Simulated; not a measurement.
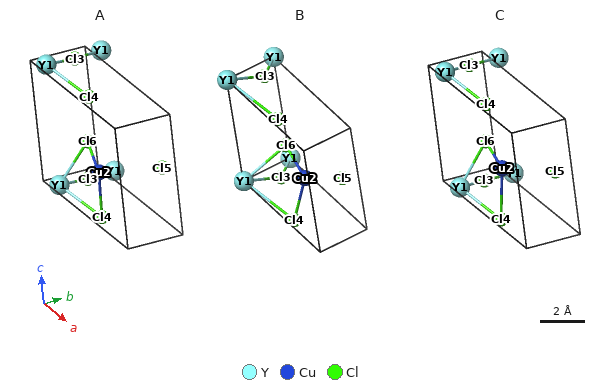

3 geometries from one relaxation of a crystal of YCuCl₄ (built on the InPS4-82 type type), in shuffled order. The picture is a ball-and-stick view of the cell of the calculation, seen slightly off an axis.

Case: shaken.

All numbers below come from an electronic-structure code, DFT, PBEsol, plane waves, PAW. Set-up: plane-wave cutoff 420 eV; k-point mesh 4 × 4 × 4; occupations fermi dirac; smearing width 0.05 eV; no spin polarisation; cell and atoms relaxed; force threshold 0.01 eV/Å; at most 120 steps.

Q: Order the frames from highest to lowest energy.

A: B, C, A. They are steps 0, 10, 34, at +0.409 eV per cell of the calculation, +87.9 meV per cell of the calculation relative to the last. The largest move relative to the cell is that of Y1, 0.88 Å along [2 3 0]. Largest moves by element: Y 0.88 Å, Cu 0.76 Å, Cl 0.54 Å. Cell: a 5.393 → 5.342 Å (−0.9 %), b 5.433 → 5.269 Å (−3.0 %), c 5.496 → 6.501 Å (+18.3 %), α 110.7° → 112.9°, β 112.1° → 112.4°, γ 105.1° → 91.8°. Volume +22.3 %. Among the contacts that change: Y1–Cl6 3.092 → 4.652 Å, Y1–Cl5 3.048 → 4.563 Å, Cu2–Cl3 2.300 → 3.529 Å, Y1–Cl3 3.126 → 2.606 Å. Bonds break: Cu2–Cl3 (2.30 → 3.53 Å), Y1–Cl5 (3.05 → 4.56 Å), Y1–Cl6 (3.09 → 4.65 Å). Among the angles between lasting bonds that change: Cl3–Y1–Cl4 137.8° → 89.4°, Cl5–Y1–Cl6 138.1° → 169.7°, Cl3–Y1–Cl3 151.5° → 176.5°. The space group stays P1 (No. 1). Over 28 accepted moves (34 points after the start) the energy falls by 0.409 eV per cell of the calculation. The largest force component goes from 0.59 to 0.0016 eV/Å. The pressure goes from 1.80 to 0.00 GPa. The line search rejected the trial steps at points 12, 19, 22, 31 of the run. The SCF was repeated twice at an unchanged geometry on a basis and grid sized afresh for the cell, which shifted the energy by 26.5 meV per cell of the calculation at most. Cost: 3.7 min on 2 threads of Arm Neoverse V2 (shared host), peak memory 0.48 GiB.
